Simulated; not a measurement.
## Single-point calculation, with input and output: CH3AlBF3

- system: CH3AlBF3
- method: RHF-MP2, frozen core/def2-SVPD

Figures and captions count atoms from 1; the log counts them from 0 in places.

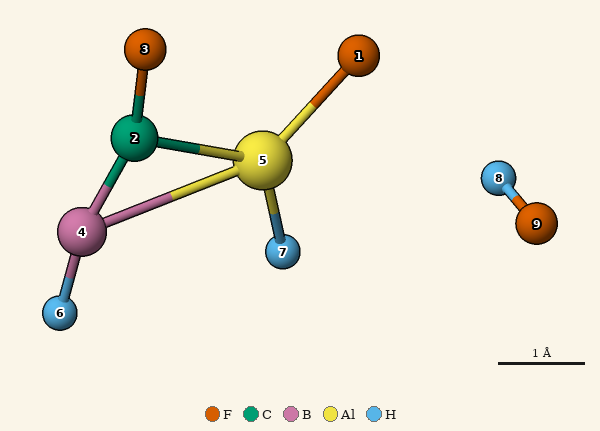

Figure 1. The structure as given in the input (ball-and-stick view, seen at a tilt; atoms are numbered from 1 in the order of the input). Sticks mark near contacts.

Summary:

- outcome: converged
- total energy: −16464.4120 eV
- mean-field energy: −16440.2278 eV
- largest force (length of the vector): 0.583 eV/Å
- hardware: 1 thread of Arm Neoverse V2, 112 GiB of memory available, shared host
- wall time: 15 s
- peak memory: 0.5 GiB

Input:
```yaml
crystal:
  periodic: [false, false, false]
  atoms:
    - { symbol: F, position_ang: [-2.172964, -0.215752, -7.4e-05] }
    - { symbol: C, position_ang: [0.835744, -0.173643, 2.8e-05] }
    - { symbol: F, position_ang: [0.705934, -1.496469, 1.8e-05] }
    - { symbol: B, position_ang: [1.527333, 0.999649, -7.1e-05] }
    - { symbol: Al, position_ang: [-0.896048, 0.886214, 9.9e-05] }
    - { symbol: H, position_ang: [1.812334, 2.145125, -7.5e-05] }
    - { symbol: H, position_ang: [-1.183734, 2.422927, 0.000319] }
    - { symbol: H, position_ang: [-3.12, 0.78, 1.7] }
    - { symbol: F, position_ang: [-3.12, 0.78, 2.623214] }
basis:
  gaussian: { orbitals: def2-SVPD }
hamiltonian:
  xc: hf
output:
  forces: true
correlation:
  method: mp2
```

Launched with:
```bash
dft run input.yaml --threads 1 --pin off --max-ram 2560MiB --backend cpu --events-out ev --progress --plain --runs-dir out
```

The program's output:
```
Engine: dft, aarch64-unknown-linux-gnu
Functional definition: HF
  exchange = exact_x
  correlation = 0
1513 factors; integrals over basis functions are off by at most 1.2e-3 eV
mean field evaluation 1: about -16436.3424 eV, gradient 4.2e1 eV
mean field evaluation 2: about -16436.4095 eV, gradient 4.2e1 eV
mean field evaluation 4: about -16440.1696 eV, gradient 3.6e0 eV
mean field evaluation 8: about -16440.2267 eV, gradient 3.8e-1 eV
mean field -16440.22779759 eV, -604.1672279747 hartree, gradient 2.3e-6 eV, S^2 0.000000; 0 other end points of the search recorded, 0 dependent functions left out
10 core orbitals not correlated: weight in the atoms' cores, before any rotation towards them, 1.000 or more for the frozen orbitals, at most 0.000 for the correlated occupied ones
reference -16440.22779759 eV, -604.1672279747 hartree; 17, 17 occupied and 130, 130 virtual orbitals, 1513 factors
second order -24.18418087 eV of doubles, -0.00000000 eV of singles
the calculation of the forces begins
mean field evaluation 16: about -16440.1424 eV, gradient 5.6e-1 eV
Total energy: -16464.41197846 eV, -605.0559802290 hartree
Atom 0 at    -2.172964    -0.215752    -0.000074 Å, force    -0.309359     0.110468     0.159763 eV/Å
Atom 1 at     0.835744    -0.173643     0.000028 Å, force    -0.100498    -0.021688    -0.016044 eV/Å
Atom 2 at     0.705934    -1.496469     0.000018 Å, force     0.005613     0.013636     0.002795 eV/Å
Atom 3 at     1.527333     0.999649    -0.000071 Å, force     0.029587     0.028017    -0.004768 eV/Å
Atom 4 at    -0.896048     0.886214     0.000099 Å, force     0.573714     0.069019    -0.074241 eV/Å
Atom 5 at     1.812334     2.145125    -0.000075 Å, force    -0.005005     0.002134     0.002394 eV/Å
Atom 6 at    -1.183734     2.422927     0.000319 Å, force    -0.092739    -0.034019     0.008652 eV/Å
Atom 7 at    -3.120000     0.780000     1.700000 Å, force    -0.222642    -0.322767    -0.210489 eV/Å
Atom 8 at    -3.120000     0.780000     2.623214 Å, force     0.121329     0.155200     0.131937 eV/Å
Dipole moment:     0.328345     0.436140    -0.406844 e Å
```

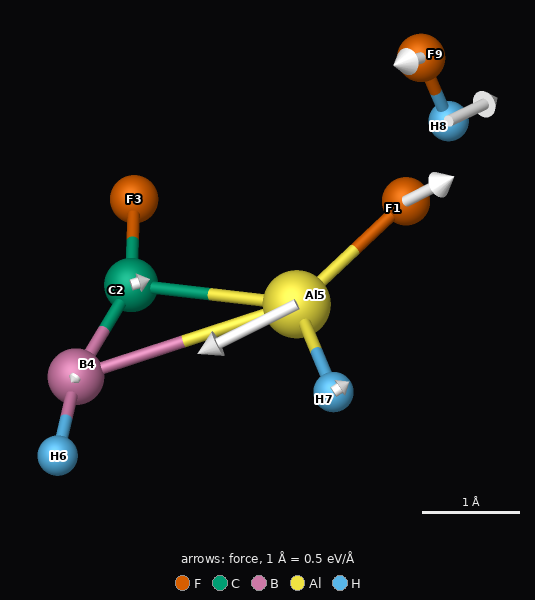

Figure 2. Forces on the atoms as white arrows (ball-and-stick view, seen at a tilt; atoms are numbered from 1 in the order of the input); the smallest are left out. The largest act on Al5 (0.58 eV/Å); H8 (0.45 eV/Å); F1 (0.37 eV/Å); F9 (0.24 eV/Å). The geometry is not a stationary point of this energy.
